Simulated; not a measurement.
## The Ga2Se2 bilayer (AB) between two gates

How do the bands of the Ga2Se2 bilayer (AB) follow a displacement field between two gates?

Main program and level: unnamed code; plane-wave DFT, PBE-D3(BJ), built-in PAW (set soft_1); PAW set soft_1, in the first sound run; inputs show where later runs differ.

## Step 1: The starting structure

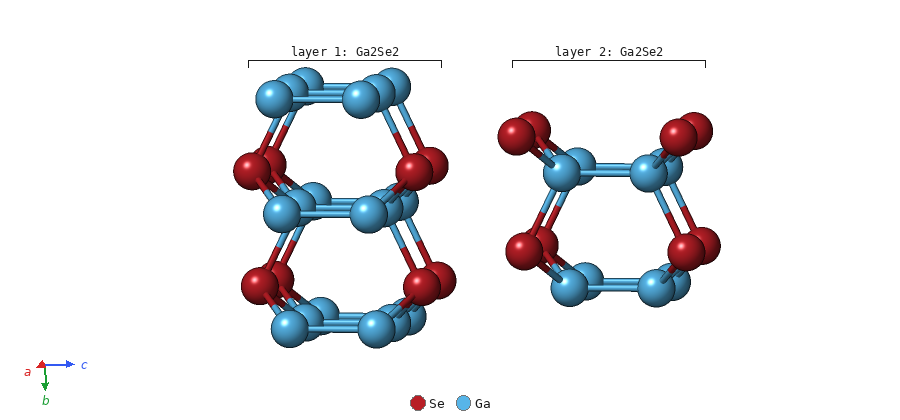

The cell as given, from the side, with the c axis across the page (selenium red, gallium blue). 2×2×1 cells are drawn. Some periodic images of atoms are drawn too.

The cell holds 8 atoms: 4 Se and 4 Ga. Its edges and angles: a = 3.822 Å, b = 3.822 Å, c = 55.438 Å, α = 90.0°, β = 90.0°, γ = 120.0°. Regions: layer 1: Ga2Se2, 4 atoms (2 Se and 2 Ga); layer 2: Ga2Se2, 4 atoms (2 Se and 2 Ga). Vacuum lies along c.

Coordinates:

```cif
data_structure
_symmetry_space_group_name_H-M 'P 1'
_symmetry_Int_Tables_number 1
_cell_length_a 3.8220
_cell_length_b 3.8220
_cell_length_c 55.4382
_cell_angle_alpha 90.000
_cell_angle_beta 90.000
_cell_angle_gamma 120.000
_cell_volume 701.33
loop_
_atom_site_label
_atom_site_type_symbol
_atom_site_fract_x
_atom_site_fract_y
_atom_site_fract_z
_atom_site_occupancy
Se1 Se 0.33333 0.66667 0.38962 1
Ga2 Ga 0.00000 0.00000 0.40883 1
Ga3 Ga 0.00000 0.00000 0.45284 1
Se4 Se 0.33333 0.66667 0.47204 1
Se5 Se 0.66667 0.33333 0.52796 1
Ga6 Ga 0.33333 0.66667 0.54716 1
Ga7 Ga 0.33333 0.66667 0.59117 1
Se8 Se 0.66667 0.33333 0.61038 1
```

## Step 2: Relaxing the slab

The starting cell is a guess, so the in-plane lattice and the atoms are relaxed first, with the slab cut off from its images along the normal.

input.yaml

```yaml
crystal:
  lattice:
    - [3.822, 0.0, 0.0]
    - [-1.911, 3.3099490933, 0.0]
    - [0.0, 0.0, 55.4382099543]
  atoms:
    - { symbol: Se, position: [0.3333333333, 0.6666666667, 0.3896229697] }
    - { symbol: Ga, position: [0.0, 0.0, 0.4088254745] }
    - { symbol: Ga, position: [0.0, 0.0, 0.4528384396] }
    - { symbol: Se, position: [0.3333333333, 0.6666666667, 0.4720409443] }
    - { symbol: Se, position: [0.6666666667, 0.3333333333, 0.5279590557] }
    - { symbol: Ga, position: [0.3333333333, 0.6666666667, 0.5471615604] }
    - { symbol: Ga, position: [0.3333333333, 0.6666666667, 0.5911745255] }
    - { symbol: Se, position: [0.6666666667, 0.3333333333, 0.6103770303] }
  periodic: [true, true, false]
kpoints:
  mp_grid: { grid: [12, 12, 1] }
hamiltonian:
  xc: pbe
  dispersion: d3bj
  pseudopotentials: { kind: paw, paw: { folder: soft_1 } }
scf:
  occupations: { method: fermi_dirac, width: 0.05 }
  convergence: { dr2_threshold: 1.0e-09 }
relax:
  f_tol: 0.004
  max_steps: 90
  cell: {}
output:
  write_potential: true
  write_density: true
  volumetric_format: npy
```

Run with:

```bash
> dft run input.yaml --threads 4 --pin off --max-ram 16384MiB --backend cpu --events-out ev --progress --plain --runs-dir out
```

Numbers of over 12 decimals in the logs are rounded to 6 here.

The program printed:

```text
Warning: relax.cell: scf.convergence.dr2_threshold = 1e-9 eV is looser than the 1.61767150102e-10 eV advised for a relaxation that steers and ends on the stress (1e-10 eV for each atom of the cell: 8, times the square of relax.cell.stress_2d_tol = 0.05 N/m over 22.2 Å (the atoms' height at the walk's start and 5 Å past either face), 2.248e-2 GPa, over a crystal's default 0.05). What an SCF threshold leaves in a stress goes as its square root, and in the free energy as the threshold itself, and one threshold admits the most on a small cell: [figures from the program's tests cut] Set scf.convergence.dr2_threshold to 1.61767150102e-10 eV or tighter. [rest of the remark cut]
Engine: dft, aarch64-unknown-linux-gnu
Pseudopotentials: kind: paw
Pseudopotential: Se, paw, valence charge 16, recommended cutoff 420 eV (normal), soft_1/Se.paw
Pseudopotential: Ga, paw, valence charge 13, recommended cutoff 420 eV (normal), soft_1/Ga.paw
Functional definition: PBE
  parameter kappa = 0.804
  parameter beta = 0.066725
  exchange = pbe_x(kappa = kappa, mu = beta*pi^2/3)
  correlation = pbe_c(beta = beta)
Crystal: 8 atoms, lattice volume = 701.328 Å³
Basis set: ecut = 420 eV, 13685 PW (Γ), exchange–correlation on 54×54×750 points (8 copies of the dense FFT grid, shifted against one another)
Bands: 70, of which v1, the nominal top of the filled ones, is band 58 counted from 1 (57 counted from 0)
Symmetry: 6 space group operations
Space group: P3m1 (ITA 156), of the structure as read, at distance tolerance 8.9e-5 Å
k-points: 19 of 144 (time reversal used)
Non-local potential: Se, projectors of the file, l = 0: 2, l = 1: 2, l = 2: 3, l = 3: 1
Non-local potential: Ga, projectors of the file, l = 0: 2, l = 1: 2, l = 2: 3, l = 3: 1
PAW form: soft (Blöchl's): semilocal exchange-correlation on the pseudo side does not see the compensation charge
PAW one-centre angular grid: Se, 590 points (default); XC on 64 Gauss nodes
PAW one-centre angular grid: Ga, 590 points (default); XC on 64 Gauss nodes
Initial density: superposition of atomic densities (neutral atoms: chi_scale 0, normalization atom)
Initial wavefunctions: pseudopotential atomic-orbital guess
Functional: x = pbe(κ = 0.804, μ = 0.219515), c = pbe(β = 0.066725)
iter 1 solved again at ethr=1.90e-3 eV; its pass at ethr=3.10e-3 eV (dr2=2.21e0 eV) is discarded
SCF iter   1: F=—  HF=-37015.469612 eV  |F-HF|=—  |Δ(HF+E_count)|=         —  Δρ=1.84e-2  dr2=2.23e0  ethr=1.90e-3  ⟨swp⟩=2.0  Hψ=8006  notcnv=0
preconditioner: auto → Resta (q_TF=auto, 2.021 Å⁻¹)  ε∞=1.7  [insulator: Δε(μ)=1.126 eV  Ē_g=14.330 eV  σ=0.050 eV  W_gap=1.00  n_scr=112 (ndim 8)  ℏωp=12.2 eV  f_vac=0.713  D(μ)=0.00/eV (n_scr^D=0)  ε∞_Penn≈1.7  vacuum switching on, ρ_ref=1.5e-2 e/Å³]
SCF iter   2: F=—  HF=-37015.048941 eV  |F-HF|=—  |Δ(HF+E_count)|=   4.21e-1  Δρ=1.01e-2  dr2=4.64e-1  ethr=1.90e-3  ⟨swp⟩=3.4  Hψ=2432  notcnv=0
SCF iter   3: F=—  HF=-37015.063784 eV  |F-HF|=—  |Δ(HF+E_count)|=   1.48e-2  Δρ=3.35e-3  dr2=1.83e-1  ethr=4.00e-4  ⟨swp⟩=3.7  Hψ=2628  notcnv=0  defer=114
SCF iter   4: F=—  HF=-37015.028172 eV  |F-HF|=—  |Δ(HF+E_count)|=   3.56e-2  Δρ=1.13e-3  dr2=1.59e-2  ethr=1.57e-4  ⟨swp⟩=3.3  Hψ=2310  notcnv=0  defer=114
SCF iter   5: F=—  HF=-37015.029132 eV  |F-HF|=—  |Δ(HF+E_count)|=   9.60e-4  Δρ=5.04e-4  dr2=1.93e-2  ethr=1.37e-5  ⟨swp⟩=2.8  Hψ=2129  notcnv=0  defer=114
SCF iter   6: F=—  HF=-37015.027196 eV  |F-HF|=—  |Δ(HF+E_count)|=   1.94e-3  Δρ=1.69e-4  dr2=6.33e-4  ethr=1.37e-5  ⟨swp⟩=2.0  Hψ=1492  notcnv=0  defer=114
SCF iter   7: F=—  HF=-37015.027330 eV  |F-HF|=—  |Δ(HF+E_count)|=   1.34e-4  Δρ=8.95e-5  dr2=7.32e-5  ethr=5.46e-7  ⟨swp⟩=3.0  Hψ=2395  notcnv=0  defer=114
SCF iter   8: F=—  HF=-37015.027342 eV  |F-HF|=—  |Δ(HF+E_count)|=   1.22e-5  Δρ=5.20e-5  dr2=1.39e-4  ethr=6.31e-8  ⟨swp⟩=3.0  Hψ=2783  notcnv=0  defer=114
SCF iter   9: F=—  HF=-37015.027338 eV  |F-HF|=—  |Δ(HF+E_count)|=   3.65e-6  Δρ=4.12e-5  dr2=1.32e-4  ethr=6.31e-8  ⟨swp⟩=2.7  Hψ=1810  notcnv=0  defer=114
SCF iter  10: F=—  HF=-37015.027321 eV  |F-HF|=—  |Δ(HF+E_count)|=   1.74e-5  Δρ=1.31e-5  dr2=6.93e-6  ethr=6.31e-8  ⟨swp⟩=2.3  Hψ=1563  notcnv=0  defer=114
SCF iter  11: F=—  HF=-37015.027301 eV  |F-HF|=—  |Δ(HF+E_count)|=   1.98e-5  Δρ=4.24e-6  dr2=3.33e-7  ethr=5.98e-9  ⟨swp⟩=2.5  Hψ=1924  notcnv=0  defer=114
SCF iter  12: F=—  HF=-37015.027301 eV  |F-HF|=—  |Δ(HF+E_count)|=   5.96e-8  Δρ=1.23e-6  dr2=1.90e-8  ethr=2.87e-10  ⟨swp⟩=3.1  Hψ=2569  notcnv=0  defer=114
SCF iter  13: F=—  HF=-37015.027301 eV  |F-HF|=—  |Δ(HF+E_count)|=   1.16e-9  Δρ=6.22e-7  dr2=4.89e-9  ethr=1.64e-11  ⟨swp⟩=2.8  Hψ=2604  notcnv=0  defer=114
SCF iter  14: F=-37015.027301 eV  HF=-37015.027301 eV  |F-HF|=1.31e-10  |Δ(HF+E_count)|=   2.11e-9  Δρ=2.86e-7  dr2=8.64e-10  ethr=1.00e-12  ⟨swp⟩=8.2  Hψ=9845  notcnv=0
SCF 1 converged in 14 iterations: F = -37015.027301 eV  dr2 = 8.64e-10
  greatest PAW one-centre occupation: 1.000 electrons in one spin orbital (limit 2), on the Se atom at site 3 (counted from 0), in its partial waves of l = 2
relax step   1: F+E_penalty+E_count = -37015.02730074 eV  Δ(F+E_penalty+E_count) = +0.000e0 eV  max|allowed force component| = 6.801e-1 eV/Å  Δτ_max = 0.0000 Å  P = +1.143 N/m  Ω = 701.328 Å³  fix = [c, alpha, beta]  reactions: c +0.000 N/m  (14 SCF iters, accepted)
Crystal: 8 atoms, lattice volume = 677.012 Å³
Basis set: ecut = 420 eV, 13313 PW (Γ), exchange–correlation on 54×54×750 points (8 copies of the dense FFT grid, shifted against one another)
Initial density: handed on by an earlier stage of this run
Initial wavefunctions: those handed on with the density
iter 1 solved again at ethr=1.17e-4 eV; its pass at ethr=3.10e-3 eV (dr2=1.36e-1 eV) is discarded
SCF iter   1: F=—  HF=-37015.159765 eV  |F-HF|=—  |Δ(HF+E_count)|=         —  Δρ=4.20e-3  dr2=1.37e-1  ethr=1.17e-4  ⟨swp⟩=3.6  Hψ=7109  notcnv=0
preconditioner: auto → Resta (q_TF=auto, 2.033 Å⁻¹)  ε∞=1.7  [insulator: Δε(μ)=1.489 eV  Ē_g=14.475 eV  σ=0.050 eV  W_gap=1.00  n_scr=100 (ndim 8)  ℏωp=12.4 eV  f_vac=0.709  D(μ)=0.00/eV (n_scr^D=0)  ε∞_Penn≈1.7  vacuum switching on, ρ_ref=1.5e-2 e/Å³]
SCF iter   2: F=—  HF=-37015.132783 eV  |F-HF|=—  |Δ(HF+E_count)|=   2.70e-2  Δρ=1.93e-3  dr2=4.00e-2  ethr=1.17e-4  ⟨swp⟩=4.3  Hψ=2328  notcnv=0
SCF iter   3: F=—  HF=-37015.131654 eV  |F-HF|=—  |Δ(HF+E_count)|=   1.13e-3  Δρ=1.18e-3  dr2=4.10e-2  ethr=3.45e-5  ⟨swp⟩=4.6  Hψ=2695  notcnv=0  defer=28
SCF iter   4: F=—  HF=-37015.128639 eV  |F-HF|=—  |Δ(HF+E_count)|=   3.01e-3  Δρ=5.36e-4  dr2=1.25e-2  ethr=3.45e-5  ⟨swp⟩=3.1  Hψ=1742  notcnv=0  defer=72
[...]
relax step   3: F+E_penalty+E_count = -37015.17411120 eV  Δ(F+E_penalty+E_count) = -4.653e-2 eV  max|allowed force component| = 6.003e-2 eV/Å  Δτ_max = 0.1923 Å  P = -0.331 N/m  Ω = 684.367 Å³  energy of the carried Pulay correction = +8.213e-4 eV  fix = [c, alpha, beta]  reactions: c -0.000 N/m  (13 SCF iters, accepted)
[...]
relax step   4: F+E_penalty+E_count = -37015.17528346 eV  Δ(F+E_penalty+E_count) = -1.172e-3 eV  max|allowed force component| = 1.615e-2 eV/Å  Δτ_max = 0.0317 Å  P = -0.146 N/m  Ω = 683.970 Å³  energy of the carried Pulay correction = +8.408e-4 eV  fix = [c, alpha, beta]  reactions: c -0.000 N/m  (11 SCF iters, accepted)
[...]
relax step   5: F+E_penalty+E_count = -37015.17535043 eV  Δ(F+E_penalty+E_count) = -6.697e-5 eV  max|allowed force component| = 3.090e-2 eV/Å  Δτ_max = 0.0079 Å  P = +0.018 N/m  Ω = 682.533 Å³  energy of the carried Pulay correction = +9.114e-4 eV  fix = [c, alpha, beta]  (10 SCF iters, rejected (line search))
[...]
relax step   6: F+E_penalty+E_count = -37015.17548753 eV  Δ(F+E_penalty+E_count) = -2.041e-4 eV  max|allowed force component| = 5.289e-3 eV/Å  Δτ_max = 0.0040 Å  P = -0.048 N/m  Ω = 683.152 Å³  energy of the carried Pulay correction = +8.809e-4 eV  fix = [c, alpha, beta]  reactions: c -0.000 N/m  (9 SCF iters, accepted)
[...]
relax step   7: F+E_penalty+E_count = -37015.17552629 eV  Δ(F+E_penalty+E_count) = -3.876e-5 eV  max|allowed force component| = 2.416e-4 eV/Å  Δτ_max = 0.0022 Å  P = -0.003 N/m  Ω = 682.784 Å³  energy of the carried Pulay correction = +8.990e-4 eV  fix = [c, alpha, beta]  reactions: c -0.000 N/m  (8 SCF iters, accepted)
Initial wavefunctions: pseudopotential atomic-orbital guess (no wavefunctions were taken with the density)
iter 1 solved again at ethr=7.90e-7 eV; its pass at ethr=3.10e-3 eV (dr2=9.16e-4 eV) is discarded
SCF iter   1: F=—  HF=-37015.174650 eV  |F-HF|=—  |Δ(HF+E_count)|=         —  Δρ=1.70e-5  dr2=6.25e-7  ethr=7.90e-7  ⟨swp⟩=5.3  Hψ=10845  notcnv=0
eigensolver tolerance schedule: the retry pair's looser diagonalisation over-reported the residual by 1464.08 of it (diagonalisation noise at 0.60 of the residual, at the tolerance the schedule requests for it); recorded, not acted on — ethr = c·dr2/N_el stays at c = 1.0e-1
preconditioner: auto → Resta (q_TF=auto, 2.030 Å⁻¹)  ε∞=1.7  [insulator: Δε(μ)=1.501 eV  Ē_g=14.508 eV  σ=0.050 eV  W_gap=1.00  n_scr=100 (ndim 8)  ℏωp=12.4 eV  f_vac=0.708  D(μ)=0.00/eV (n_scr^D=0)  ε∞_Penn≈1.7  vacuum switching on, ρ_ref=1.5e-2 e/Å³]
SCF iter   2: F=—  HF=-37015.174612 eV  |F-HF|=—  |Δ(HF+E_count)|=   3.82e-5  Δρ=1.76e-5  dr2=8.97e-7  ethr=5.39e-10  ⟨swp⟩=3.8  Hψ=3508  notcnv=0
SCF iter   3: F=—  HF=-37015.174612 eV  |F-HF|=—  |Δ(HF+E_count)|=   6.16e-8  Δρ=2.26e-6  dr2=4.30e-8  ethr=5.39e-10  ⟨swp⟩=2.0  Hψ=2052  notcnv=0
SCF iter   4: F=—  HF=-37015.174612 eV  |F-HF|=—  |Δ(HF+E_count)|=   6.36e-8  Δρ=1.06e-6  dr2=8.06e-8  ethr=3.71e-11  ⟨swp⟩=3.0  Hψ=2620  notcnv=0
SCF iter   5: F=—  HF=-37015.174612 eV  |F-HF|=—  |Δ(HF+E_count)|=   1.00e-8  Δρ=3.58e-7  dr2=5.64e-9  ethr=3.71e-11  ⟨swp⟩=2.0  Hψ=1546  notcnv=0
SCF iter   6: F=-37015.174612 eV  HF=-37015.174612 eV  |F-HF|=5.24e-10  |Δ(HF+E_count)|=  5.75e-10  Δρ=2.07e-7  dr2=2.71e-10  ethr=1.00e-12  ⟨swp⟩=11.7  Hψ=10401  notcnv=0
SCF 8 converged in 6 iterations: F = -37015.174612 eV  dr2 = 2.71e-10
relax step   8: F+E_penalty+E_count = -37015.17461200 eV  Δ(F+E_penalty+E_count) = +9.143e-4 eV  max|allowed force component| = 2.969e-4 eV/Å  Δτ_max = 0.0000 Å  P = -0.001 N/m  Ω = 682.784 Å³  fix = [c, alpha, beta]  reactions: c -0.000 N/m  stress off target by 1.34e-3 N/m on what of the cell is left free  SCF on the basis re-selected at this cell (its energy is not comparable with the rows above)  (6 SCF iters)
basis re-selected at this cell: Δ(F+E_penalty+E_count) = +9.143e-4 eV, ΔP = +0.002 N/m vs the last step (what re-selecting the basis moved, of the pressure what is left beyond the Pulay correction that the steps carried, after the strain that the cell walked since its last selection, with what the two solves' SCF thresholds leave and, on support functions, any second-order correction that the steps lacked; it is no m [...]
WARN: The output density's exchange-correlation potential varies sharply where the density is thin. Do not read a vacuum level from v_tot or v_xc, or from such a field of the output density. On a cell that repeats whose density bears no net charge and no dipole along the vacuum's axis use v_es (v_loc + v_h of the components); under efield.dipole_correction with no amplitude use v_es + v_field, which holds any externa [...]
SCF converged after 6 iterations
Free energy (F): -37015.174612 eV
Harris-Foulkes:  -37015.174612 eV  (|F-HF|=5.24e-10)
Internal energy: -37015.174612 eV  (E = F + TS)
E sigma→0 (E₀):  -37015.174612 eV
Entropy (-TS):   -0.000000 eV (-0.000 meV/atom)
Fermi energy:    -4.641291 eV
--- Per-component energies (eV) ---
  E_band       = -3296.724220
  E_kinetic    = 888.354719
  E_local      = -879772.694041  (includes V_loc(G=0)·N_el)
  E_nonlocal   = -1791.696318
  E_hartree    = 440169.182558
  E_xc         = -593.302469
  E_vxc        = -584.574942  (∫ρ·V_xc dr)
  E_paw        = -16482.856690  (= ΣΔE_a)
  E_vpaw       = -2374.472669  (= ΣTr[D̂ρ^β])
  E_aug_tail   = -0.002335  (compensation charges beyond the density's cutoff)
  E_ewald      = 420569.883338
  E_disp       = -2.043375  (pairwise vdW)
  E_smearing   = -0.000000  (= −TS)
  E_closure    = -0.000000  (closes the sum)
  Σ components = -37015.174612   (vs F -37015.174612, Δ=0.00e0)
--- Forces (eV/Å), atoms counted from 1 ---
  atom   1  Se     0.00000000     0.00000000    -0.00004445
  atom   2  Ga     0.00000000     0.00000000     0.00012725
  atom   3  Ga     0.00000000     0.00000000     0.00004124
  atom   4  Se    -0.00000000     0.00000000     0.00029706
  atom   5  Se     0.00000000     0.00000000    -0.00025845
  atom   6  Ga     0.00000000     0.00000000    -0.00004612
  atom   7  Ga     0.00000000     0.00000000    -0.00016103
  atom   8  Se     0.00000000     0.00000000     0.00004555
  max |Σ_I F_I| component: 1.05e-6 eV/Å
--- 2D stress c σ (N/m, compression-positive) ---
       -0.001338      -0.000000      -0.000000
       -0.000000      -0.001338      -0.000000
       -0.000000      -0.000000      -0.000000
  P = ½ c Tr σ = -0.0013 N/m
--- Band table (eV; the first three rows and the last of 19) ---
  k-point 0: bands = [... 54 lower, -6.2706, -6.2219, -6.2219, -5.4986, -3.9473, -3.3959, -2.8332, -2.8015, ... 8 higher]
  k-point 1: bands = [... 54 lower, -6.3780, -6.3209, -6.0825, -5.4480, -3.4275, -3.0352, -2.4047, -2.3648, ... 8 higher]
  k-point 2: bands = [... 54 lower, -6.6450, -6.5721, -6.0278, -5.5375, -2.8028, -2.6639, -2.4594, -2.3282, ... 8 higher]
  k-point 18: bands = [... 54 lower, -7.4644, -7.3647, -7.2502, -7.1083, -3.3102, -3.2153, -2.4878, -2.4521, ... 8 higher]
  the weakly bound empty levels are not read free of the cell's end (no_gap_told)
--- Relaxed structure (7 steps of the walk, 6 accepted, 1 SCFs on fresh bases) ---
  F+E_penalty+E_count = -37015.17461200 eV   max|allowed force component| = 2.969e-4 eV/Å   (the final SCF, on the basis selected at the relaxed cell)
  cell:  # Å, volume = 682.7837 Å³
    - [3.771131, 0.0, 0]
    - [-1.885566, 3.265896, 0]
    - [0, 0, 55.4382099543]
  atoms:
    - { symbol: Se, position: [0.333333, 0.666667, 0.384956] }
    - { symbol: Ga, position: [-1.850371707600888e-17, -2.312964634743448e-17, 0.406256] }
    - { symbol: Ga, position: [-1.850371707600888e-17, -2.312964634743448e-17, 0.450358] }
    - { symbol: Se, position: [0.333333, 0.666667, 0.471592] }
    - { symbol: Se, position: [0.666667, 0.333333, 0.528393] }
    - { symbol: Ga, position: [0.333333, 0.666667, 0.549648] }
    - { symbol: Ga, position: [0.333333, 0.666667, 0.593749] }
    - { symbol: Se, position: [0.666667, 0.333333, 0.615048] }
```

Wall time 4.1 min (4 threads of Arm Neoverse V1, shared host); peak memory 1.7 GiB.

The steps of the relaxation:

```csv
step,energy less that of the first step (eV),largest force component (eV/Å),volume (Å³)
1,0.0000,0.6801,701.33
2,-0.1003,0.4335,677.01
3,-0.1468,0.0600,684.37
4,-0.1480,0.0161,683.97
5,-0.1480,0.0309,682.53
6,-0.1482,0.0053,683.15
7,-0.1482,0.0002,682.78
8*,-0.1473,0.0003,682.78
```

Relaxation steps marked * repeat the geometry before them on a plane-wave basis chosen anew for their cell, so energy and pressure can jump there. Relaxation step 5 was tried and not accepted.

The run keeps the 6 symmetry operations that it works with, so distortions that break them were not tested.

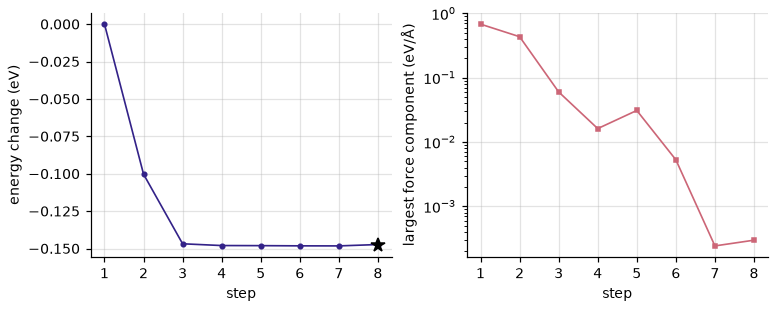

Energy and largest force along the relaxation. Stars mark steps on a basis chosen anew.

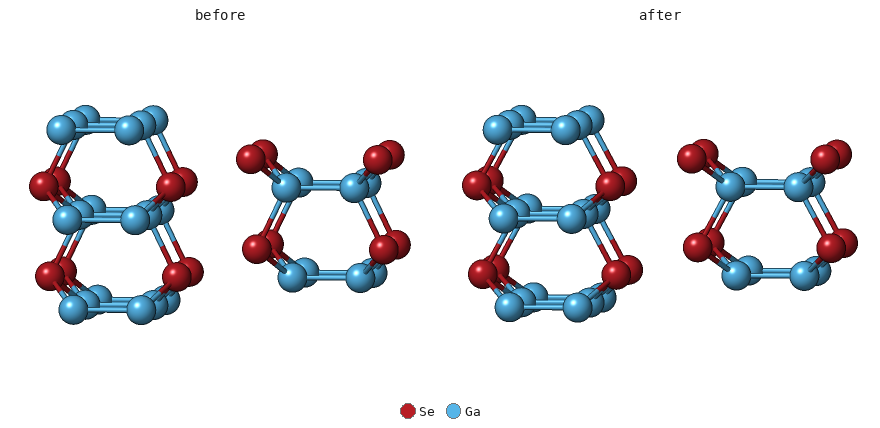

The structure before and after the relaxation, drawn at the same scale.

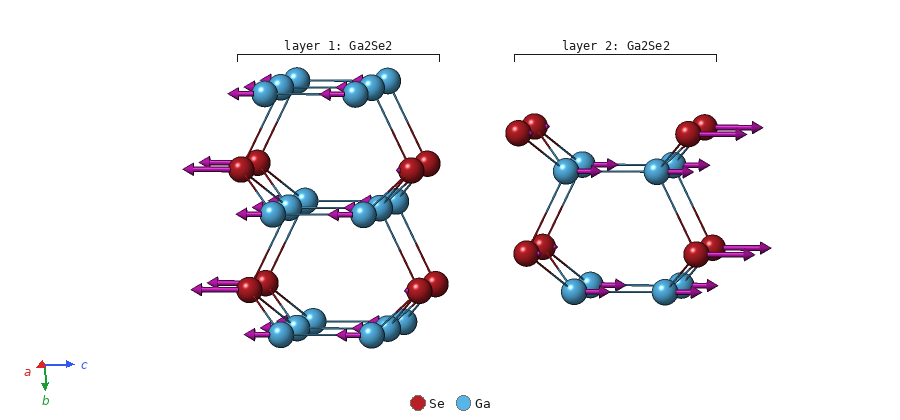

Displacements in the relaxation, exaggerated, measured against the changing cell; the longest in the cell stands for 0.26 Å. 2×2×1 cells are drawn. Some periodic images of atoms are drawn too.

```csv
cell as run,before,after,change
a (Å),3.822,3.771,-1.3 %
b (Å),3.822,3.771,-1.3 %
```

The atoms that moved most (Å, along periodic axes as changes of fractional coordinates times the final cell, across vacuum about the mean position):

| atom | dx | dy | dz | length |
| --- | --- | --- | --- | --- |
| Se8 | 0.000 | 0.000 | 0.259 | 0.259 |
| Se1 | 0.000 | 0.000 | -0.259 | 0.259 |
| Ga7 | 0.000 | 0.000 | 0.143 | 0.143 |
| Ga2 | 0.000 | 0.000 | -0.142 | 0.142 |
| Ga6 | 0.000 | 0.000 | 0.138 | 0.138 |
| Ga3 | 0.000 | 0.000 | -0.137 | 0.137 |
| Se4 | 0.000 | 0.000 | -0.025 | 0.025 |
| Se5 | 0.000 | 0.000 | 0.024 | 0.024 |

The lattice constant a goes from 3.822 to 3.771 Å.

(Part 1 of 3 ends here.)

[Logs are printed without paths, hosts, clocks, repeated set-up lines and the standing remarks that a program may print on its own settings, such as how far it seeks lower states.]

[Hosts, paths, dates, database ids (printed as entryN), source tags and the programs' standing remarks are cut or masked in the printed files.]

[Maps of the electrostatic potential energy from the program leave out the sawtooth potential of an applied field or a dipole correction, so their vacuum need not be flat; planar profiles and work functions include it.]
